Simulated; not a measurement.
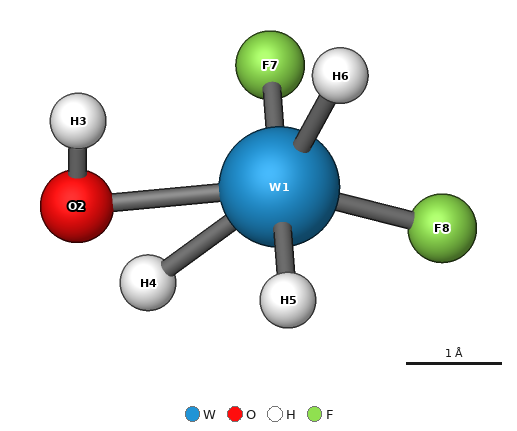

**Figure 1.** The structure as given in the input (ball-and-stick view, seen at a tilt; atoms are numbered from 1 in the order of the input). Sticks mark near contacts. Bond lengths as drawn: F–W 1.85 Å, H–O 1.01 Å, H–W 1.72 to 1.92 Å and O–W 2.14 Å.

WH4OF2: geometry relaxation

WH4OF2, computed with RKS PBE-D4/def2-SVP.

The input holds or restrains some coordinates. It belongs to a series of runs on one base structure; here: pulled along the bonds that form and break, towards end A. Figures and captions count atoms from 1; the log counts them from 0 in places.

### Input
```yaml
crystal:
  periodic: [false, false, false]
  atoms:
    - { symbol: W, position_ang: [0.0, 0.0, 0.0] }
    - { symbol: O, position_ang: [0.9539, 0.0, 1.9156] }
    - { symbol: H, position_ang: [0.0444, -0.2814, 2.2528] }
    - { symbol: H, position_ang: [1.7505, 0.0, 0.7888] }
    - { symbol: H, position_ang: [0.0, 1.72, 0.0] }
    - { symbol: H, position_ang: [-1.72, 0.0, 0.0] }
    - { symbol: F, position_ang: [0.0, -1.85, 0.0] }
    - { symbol: F, position_ang: [0.0, 0.0, -1.85] }
basis:
  gaussian: { orbitals: def2-SVP }
hamiltonian:
  xc: pbe
  dispersion: d4
relax:
  f_tol: 0.15
  max_steps: 25
  restrain:
    - { distance: [1, 3], at: 2.21, k: 30.0 }
    - { distance: [0, 1], at: 1.94, k: 30.0 }
    - { distance: [0, 3], at: 1.72, k: 30.0 }
```

Launch command:
```bash
dft run input.yaml --threads 2 --pin off --max-ram 3072MiB --backend cpu --events-out ev --progress --plain --runs-dir out
```

### Output
```
The last accepted step is kept in [file] (removed where the run ends without a failure and the disk answers)
Engine: dft, aarch64-unknown-linux-gnu
Functional definition: PBE
  parameter kappa = 0.804
  parameter beta = 0.06672455060314922
  exchange = pbe_x(kappa = kappa, mu = beta*pi^2/3)
  correlation = pbe_c(beta = beta)
978 factors; their error is unknown
mean field evaluation 1: about -9346.0795 eV, gradient 7.2e1 eV
mean field evaluation 2: about -9091.3976 eV, gradient 2.6e2 eV
mean field evaluation 4: about -9341.9650 eV, gradient 7.7e1 eV
mean field evaluation 8: about -9356.5302 eV, gradient 7.5e-2 eV
mean field evaluation 16: about -9351.4736 eV, gradient 2.3e1 eV
mean field evaluation 32: about -9356.3990 eV, gradient 3.3e0 eV
mean field -9356.47252162 eV, -343.8440231246 hartree, gradient 3.5e-5 eV, S^2 0.000000; 5 other end points of the search recorded, 0 dependent functions left out
the calculation of the forces begins
reference -9356.47258796 eV, -343.8440255627 hartree; 22, 22 occupied and 72, 72 virtual orbitals, 978 factors
relax step   1: F+E_penalty+E_count = -9356.60748150 eV  Δ(F+E_penalty+E_count) = +0.000e0 eV  max|allowed force component| = 2.778e0 eV/Å  E_restraint = 11.53472989 eV  max|allowed force component, restraints' pulls added| = 2.394e1 eV/Å  Δτ_max = 0.0000 Å  (180 SCF iters, accepted)
  distance O 1 - H 3 = 1.3799 Å
  distance W 0 - O 1 = 2.1400 Å
  distance W 0 - H 3 = 1.9200 Å
these checks for a lower state are left out or cut short: starts, cluster_reference, orbital_swaps, neighbouring_geometries, increment
978 factors; their error is unknown
mean field -9357.58371637 eV, -343.8848587784 hartree, gradient 3.3e-5 eV, S^2 0.000000; 0 other end points of the search recorded, 0 dependent functions left out
[... from here on the field's lines of each further geometry are left out, up to the last ...]
relax step   2: F+E_penalty+E_count = -9357.71905635 eV  Δ(F+E_penalty+E_count) = -1.112e0 eV  max|allowed force component| = 3.303e0 eV/Å  E_restraint = 4.58120397 eV  max|allowed force component, restraints' pulls added| = 1.560e1 eV/Å  Δτ_max = 0.1998 Å  (46 SCF iters, accepted)
relax step   3: F+E_penalty+E_count = -9358.65621792 eV  Δ(F+E_penalty+E_count) = -9.372e-1 eV  max|allowed force component| = 3.653e0 eV/Å  E_restraint = 0.93747347 eV  max|allowed force component, restraints' pulls added| = 6.666e0 eV/Å  Δτ_max = 0.1948 Å  (47 SCF iters, accepted)
relax step   4: F+E_penalty+E_count = -9359.85669634 eV  Δ(F+E_penalty+E_count) = -1.200e0 eV  max|allowed force component| = 2.144e0 eV/Å  E_restraint = 0.04839387 eV  max|allowed force component, restraints' pulls added| = 1.609e0 eV/Å  Δτ_max = 0.1932 Å  (48 SCF iters, accepted)
relax step   5: F+E_penalty+E_count = -9360.77167412 eV  Δ(F+E_penalty+E_count) = -9.150e-1 eV  max|allowed force component| = 1.185e0 eV/Å  E_restraint = 0.02976192 eV  max|allowed force component, restraints' pulls added| = 1.631e0 eV/Å  Δτ_max = 0.1975 Å  (38 SCF iters, accepted)
relax step   6: F+E_penalty+E_count = -9361.30655407 eV  Δ(F+E_penalty+E_count) = -5.349e-1 eV  max|allowed force component| = 1.071e0 eV/Å  E_restraint = 0.03635163 eV  max|allowed force component, restraints' pulls added| = 1.639e0 eV/Å  Δτ_max = 0.1950 Å  (40 SCF iters, accepted)
relax step   7: F+E_penalty+E_count = -9361.60650485 eV  Δ(F+E_penalty+E_count) = -3.000e-1 eV  max|allowed force component| = 1.271e0 eV/Å  E_restraint = 0.03422980 eV  max|allowed force component, restraints' pulls added| = 1.118e0 eV/Å  Δτ_max = 0.1949 Å  (39 SCF iters, accepted)
relax step   8: F+E_penalty+E_count = -9361.76976811 eV  Δ(F+E_penalty+E_count) = -1.633e-1 eV  max|allowed force component| = 1.355e0 eV/Å  E_restraint = 0.03779172 eV  max|allowed force component, restraints' pulls added| = 6.413e-1 eV/Å  Δτ_max = 0.1949 Å  (39 SCF iters, accepted)
relax step   9: F+E_penalty+E_count = -9361.82478700 eV  Δ(F+E_penalty+E_count) = -5.502e-2 eV  max|allowed force component| = 1.265e0 eV/Å  E_restraint = 0.04169624 eV  max|allowed force component, restraints' pulls added| = 1.038e0 eV/Å  Δτ_max = 0.1682 Å  (39 SCF iters, accepted)
relax step  10: F+E_penalty+E_count = -9361.86924816 eV  Δ(F+E_penalty+E_count) = -4.446e-2 eV  max|allowed force component| = 1.333e0 eV/Å  E_restraint = 0.02767406 eV  max|allowed force component, restraints' pulls added| = 1.037e0 eV/Å  Δτ_max = 0.2000 Å  (38 SCF iters, accepted)
relax step  11: F+E_penalty+E_count = -9361.92372677 eV  Δ(F+E_penalty+E_count) = -5.448e-2 eV  max|allowed force component| = 8.957e-1 eV/Å  E_restraint = 0.02198498 eV  max|allowed force component, restraints' pulls added| = 5.600e-1 eV/Å  Δτ_max = 0.1384 Å  (38 SCF iters, accepted)
relax step  12: F+E_penalty+E_count = -9361.88424949 eV  Δ(F+E_penalty+E_count) = +3.948e-2 eV  max|allowed force component| = 6.720e-1 eV/Å  E_restraint = 0.02302687 eV  max|allowed force component, restraints' pulls added| = 3.733e-1 eV/Å  Δτ_max = 0.1679 Å  (40 SCF iters, rejected (line search))
relax step  13: F+E_penalty+E_count = -9361.94674513 eV  Δ(F+E_penalty+E_count) = -2.302e-2 eV  max|allowed force component| = 9.363e-1 eV/Å  E_restraint = 0.02203069 eV  max|allowed force component, restraints' pulls added| = 1.620e-1 eV/Å  Δτ_max = 0.0820 Å  (33 SCF iters, accepted)
the calculation of the forces begins
reference -9361.81001397 eV, -344.0401723507 hartree; 22, 22 occupied and 72, 72 virtual orbitals, 978 factors
relax step  14: F+E_penalty+E_count = -9361.95042576 eV  Δ(F+E_penalty+E_count) = -3.681e-3 eV  max|allowed force component| = 9.883e-1 eV/Å  E_restraint = 0.02177849 eV  max|allowed force component, restraints' pulls added| = 5.528e-2 eV/Å  Δτ_max = 0.0352 Å  (33 SCF iters, accepted)
  distance O 1 - H 3 = 2.2252 Å
  distance W 0 - O 1 = 1.9059 Å
  distance W 0 - H 3 = 1.7121 Å
978 factors; their error is unknown
mean field evaluation 160: about -9361.8636 eV, gradient 4.4e-2 eV
```

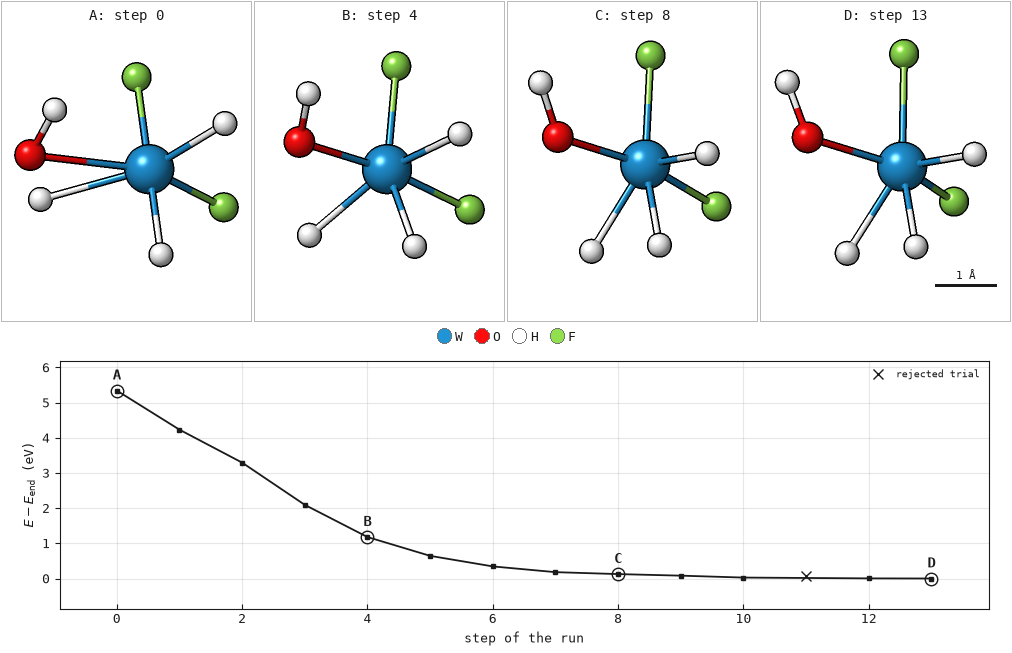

**Figure 2.** Frames of the restrained relaxation (ball-and-stick view, seen at a tilt) above the curves, on which the letters mark them (the first geometry is step 0 here and step 1 in the log).

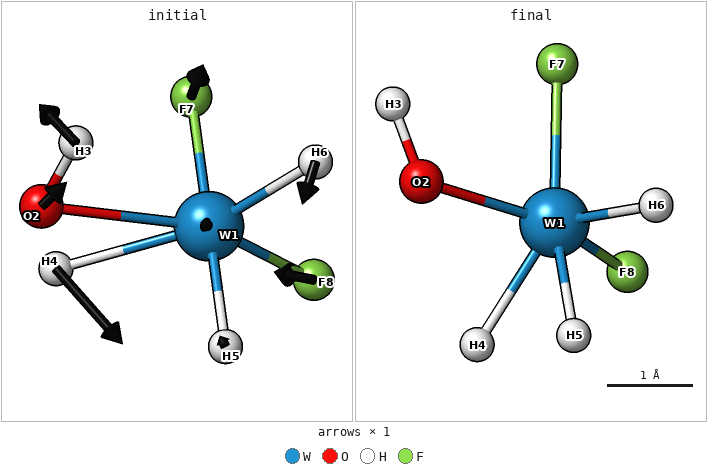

**Figure 3.** Before (left) and after (right) the restrained relaxation, at one scale (ball-and-stick view, seen at a tilt). The black arrows give the displacements, at true length. The energy falls by 5.343 eV in 13 geometry steps. Largest force component: 2.8 eV/Å at the start, 0.99 eV/Å at the end. The line search rejected the trial step at point 11 (counted from 0) and went back. The atom that moves furthest after the best rigid fit is H4 (1.25 Å). By element the largest moves are H 1.25 Å, F 0.64 Å, O 0.43 Å, W 0.15 Å. Among the contacts that change: W1–O2 2.140 → 1.906 Å, W1–H4 1.920 → 1.712 Å, W1–F7 1.850 → 1.943 Å, W1–H6 1.720 → 1.684 Å. Among the angles that change: H4–W1–F7 90.0° → 146.5°, H4–W1–H6 155.7° → 117.2°, H4–W1–H5 90.0° → 52.5°. (Atoms are counted from 1 in the order of the input.)

```
mean field -9361.80994571 eV, -344.0401698422 hartree, gradient 1.9e-5 eV, S^2 0.000000; 1 other end points of the search recorded, 0 dependent functions left out
the calculation of the forces begins
reference -9361.81001397 eV, -344.0401723507 hartree; 22, 22 occupied and 72, 72 virtual orbitals, 978 factors
Total energy: -9361.95049402 eV, -344.0453348973 hartree
Atom 0 at     0.119752    -0.113076     0.013872 Å, force     0.408534     0.182065     0.988252 eV/Å
Atom 1 at     0.495604    -0.149525     1.882026 Å, force    -0.359301    -0.208587    -0.677088 eV/Å
Atom 2 at     0.296296    -0.950649     2.409523 Å, force    -0.015445     0.022563    -0.027818 eV/Å
Atom 3 at     1.448563     0.950632     0.198912 Å, force    -0.011377     0.051569    -0.338789 eV/Å
Atom 4 at     0.085260     1.610480     0.060660 Å, force    -0.009444    -0.026315    -0.003335 eV/Å
Atom 5 at    -1.416325     0.574813    -0.029967 Å, force    -0.011774    -0.011632     0.026323 eV/Å
Atom 6 at    -0.582685    -1.898557     0.321255 Å, force    -0.020103    -0.009386     0.012778 eV/Å
Atom 7 at     0.582336    -0.435519    -1.749082 Å, force     0.018909    -0.000278     0.019677 eV/Å
Dipole moment:     0.053780    -0.094666     0.231593 e Å
```

### Trajectory as extended XYZ (Å, eV, eV/Å), 13 of the 14 frames kept, from step=1 to step=14
```
8
Properties=species:S:1:pos:R:3:forces:R:3 step=1 energy=-9356.60748
W     0.0000    0.0000    0.0000    2.0448  -0.9919  -0.6043
O     0.9539    0.0000    1.9156   -2.7777  -0.2109  -1.2371
H     0.0444   -0.2814    2.2528    0.6258  -0.5694   0.9318
H     1.7505    0.0000    0.7888    0.5500   1.7799  -1.1380
H     0.0000    1.7200    0.0000   -0.2226   0.6207   0.1941
H    -1.7200    0.0000    0.0000   -0.6865   2.0177   0.6902
F     0.0000   -1.8500    0.0000    0.0120  -2.7550   0.3004
F     0.0000    0.0000   -1.8500    0.4543   0.1089   0.8629
8
Properties=species:S:1:pos:R:3:forces:R:3 step=2 energy=-9357.71906
W     0.0794   -0.0211    0.0423    3.3033  -1.5854  -0.1043
O     0.8387    0.0128    1.9744   -1.4464   0.1573  -2.1677
H    -0.0007   -0.3080    2.2876   -1.5611  -0.8633   1.9833
H     1.8217    0.0300    0.6045    0.1527   1.9016  -1.8044
H    -0.0021    1.7266    0.0043   -0.3648   0.0361  -0.0452
H    -1.7202    0.0339    0.0123   -0.1249   1.5311   1.2825
F     0.0020   -1.8871    0.0064   -0.5680  -1.3278   0.0645
F     0.0100    0.0015   -1.8246    0.6091   0.1503   0.7912
8
Properties=species:S:1:pos:R:3:forces:R:3 step=3 energy=-9358.65622
W     0.1808   -0.0447    0.0753    2.0423  -1.1149  -0.4319
O     0.7252    0.0132    2.0191    1.3601   1.0769  -3.6528
H    -0.0611   -0.3278    2.3388   -3.5527  -1.5670   2.5110
H     1.9016    0.0718    0.4318    0.1660   1.6880  -0.7919
H    -0.0116    1.7182   -0.0010   -0.4061  -0.4186  -0.0052
H    -1.7126    0.0551    0.0481    0.6332   1.0350   1.2367
F    -0.0185   -1.9020    0.0038   -0.8884  -0.7714   0.0441
F     0.0251    0.0048   -1.8087    0.6456   0.0720   1.0901
8
Properties=species:S:1:pos:R:3:forces:R:3 step=4 energy=-9359.85670
W     0.2738   -0.0951    0.0661    0.2419  -0.4002  -0.1137
O     0.6287    0.0060    1.9811   -0.1864  -0.0075  -2.1443
H    -0.1458   -0.3601    2.4074   -1.0355  -0.4740   1.1996
H     1.9822    0.1934    0.3053    0.0081   1.4500  -0.3795
H    -0.0422    1.6670   -0.0010   -0.0614  -0.7557   0.0519
H    -1.6418    0.1113    0.1366    1.2823   0.6277   0.7935
F    -0.0955   -1.9368    0.0060   -0.7604  -0.3938   0.1244
F     0.0693    0.0028   -1.7943    0.5115  -0.0465   0.4681
8
Properties=species:S:1:pos:R:3:forces:R:3 step=5 energy=-9360.77167
W     0.2923   -0.1454    0.0343    0.0068  -0.0658   0.4562
O     0.5618   -0.0420    1.9301   -0.9456  -0.5280  -0.8347
H    -0.1889   -0.3813    2.4680    0.2211   0.0408   0.2667
H     1.9531    0.3769    0.2385   -0.3216   1.1855  -0.3150
H    -0.0408    1.5827    0.0041    0.1903  -0.4196   0.0107
H    -1.4871    0.1880    0.2212    1.1285   0.4261   0.4069
F    -0.1870   -1.9743    0.0220   -0.5644  -0.5154   0.0892
F     0.1254   -0.0159   -1.8110    0.2847  -0.1235  -0.0801
8
Properties=species:S:1:pos:R:3:forces:R:3 step=6 energy=-9361.30655
W     0.2883   -0.1918    0.0092    0.3332   0.3291   0.9681
O     0.5218   -0.0859    1.9017   -1.0706  -0.6687  -0.3910
H    -0.1949   -0.4035    2.5109    0.5821   0.1428  -0.1585
H     1.8549    0.5435    0.2129   -0.4653   0.8217  -0.3687
H     0.0006    1.5311    0.0018    0.3112  -0.2746   0.0006
H    -1.3542    0.2609    0.2755    0.5408   0.3281   0.1173
F    -0.2535   -2.0189    0.0293   -0.3741  -0.5276   0.0685
F     0.1658   -0.0467   -1.8340    0.1427  -0.1508  -0.2363
8
Properties=species:S:1:pos:R:3:forces:R:3 step=7 energy=-9361.60650
W     0.2791   -0.2208   -0.0047    0.4062   0.3039   1.2709
O     0.4939   -0.1187    1.8879   -0.9180  -0.6625  -0.4304
H    -0.1689   -0.4460    2.5488    0.5538   0.1289  -0.2673
H     1.7306    0.6931    0.2003   -0.3660   0.4315  -0.4710
H     0.0764    1.4922    0.0007    0.2475  -0.0512   0.0304
H    -1.2816    0.3384    0.2895    0.1402   0.2257  -0.1067
F    -0.3019   -2.0591    0.0409   -0.1474  -0.2340   0.0467
F     0.2011   -0.0905   -1.8562    0.0838  -0.1424  -0.0727
8
Properties=species:S:1:pos:R:3:forces:R:3 step=9 energy=-9361.82479
W     0.2085   -0.2208   -0.0052   -0.1259   0.3653   1.1310
O     0.4429   -0.1188    1.8762   -0.9245  -1.2653   0.3129
H     0.0272   -0.6733    2.6114    0.6688   0.7439  -1.0382
H     1.5000    0.8754    0.1723    0.1665   0.1159  -0.4770
H     0.1645    1.4996    0.0263    0.0804   0.0733  -0.0102
H    -1.2792    0.5374    0.1715    0.0021  -0.0827  -0.2138
F    -0.3855   -2.0708    0.1209    0.0849   0.1055   0.0558
F     0.3503   -0.2401   -1.8661    0.0477  -0.0559   0.2395
8
Properties=species:S:1:pos:R:3:forces:R:3 step=10 energy=-9361.86925
W     0.0984   -0.1492   -0.0043    1.3326  -0.8934   0.9048
O     0.4843   -0.1668    1.8596   -0.6530  -0.1915  -0.5246
H     0.1380   -0.8101    2.5219    0.2367   0.1011  -0.3794
H     1.4327    0.9116    0.1521   -0.1154  -0.0314  -0.3739
H     0.1695    1.5614    0.0786   -0.1920   0.3509  -0.0205
H    -1.3755    0.6284    0.0799   -0.2395   0.1199  -0.0754
F    -0.4193   -2.0223    0.2415   -0.1632   0.4211  -0.0865
F     0.5007   -0.3644   -1.8220   -0.2063   0.1232   0.5555
8
Properties=species:S:1:pos:R:3:forces:R:3 step=11 energy=-9361.92373
W     0.1147   -0.1488    0.0062    0.3987   0.3462   0.8957
O     0.4771   -0.1341    1.8766   -0.5078  -0.5876  -0.5192
H     0.2505   -0.8800    2.4820    0.0959   0.2652  -0.2888
H     1.4364    0.9123    0.1810    0.0541   0.0913  -0.3686
H     0.1113    1.5924    0.0547    0.0172  -0.2068  -0.0248
H    -1.3963    0.6031    0.0335    0.0366  -0.1170  -0.0747
F    -0.5281   -1.9710    0.2620    0.0369   0.1959   0.0225
F     0.5630   -0.3852   -1.7888   -0.1315   0.0128   0.3578
8
Properties=species:S:1:pos:R:3:forces:R:3 step=12 energy=-9361.88425 accepted=F
W     0.1399   -0.1320    0.0419    0.4916   0.0914   0.6720
O     0.5037   -0.1522    1.9122   -0.4932  -0.1008  -0.5933
H     0.2484   -0.9264    2.4508    0.0331  -0.0673   0.0866
H     1.4513    0.9520    0.2271    0.0735   0.0549  -0.4802
H     0.1467    1.5910    0.0439   -0.1226   0.0719   0.1206
H    -1.3741    0.5491   -0.1239   -0.2216   0.1823   0.3295
F    -0.5202   -1.9337    0.3197   -0.0827  -0.0972   0.0248
F     0.4331   -0.3592   -1.7645    0.3220  -0.1352  -0.1600
8
Properties=species:S:1:pos:R:3:forces:R:3 step=13 energy=-9361.94674
W     0.1145   -0.1261    0.0152    0.4754   0.2642   0.9363
O     0.4826   -0.1407    1.8851   -0.4134  -0.3675  -0.6183
H     0.2915   -0.9325    2.4341    0.0180   0.1308  -0.1024
H     1.4435    0.9364    0.1922   -0.0075   0.0502  -0.3513
H     0.1016    1.6023    0.0587   -0.0231  -0.0551   0.0053
H    -1.4109    0.5838   -0.0243   -0.0199  -0.0197   0.0191
F    -0.5639   -1.9238    0.3054   -0.0151   0.0206   0.0167
F     0.5699   -0.4109   -1.7592   -0.0142  -0.0234   0.0945
8
Properties=species:S:1:pos:R:3:forces:R:3 step=14 energy=-9361.95043
W     0.1198   -0.1131    0.0139    0.4085   0.1821   0.9883
O     0.4956   -0.1495    1.8820   -0.3593  -0.2086  -0.6771
H     0.2963   -0.9506    2.4095   -0.0154   0.0226  -0.0278
H     1.4486    0.9506    0.1989   -0.0114   0.0516  -0.3388
H     0.0853    1.6105    0.0607   -0.0094  -0.0263  -0.0033
H    -1.4163    0.5748   -0.0300   -0.0118  -0.0116   0.0263
F    -0.5827   -1.8986    0.3213   -0.0201  -0.0094   0.0128
F     0.5823   -0.4355   -1.7491    0.0189  -0.0003   0.0197
```

### Summary

| quantity | value |
| --- | --- |
| outcome | converged under the restraints of the input |
| total energy | −9361.9505 eV |
| mean-field energy | −9361.8100 eV |
| largest force (length of the vector) at the end, held atoms and coordinates included | 1.085 eV/Å |
| hardware | 2 threads of Arm Neoverse V2, 24 GiB of memory available, shared host |
| wall time | 29 s (CPU time 55 s) |
| peak memory | 0.13 GiB |
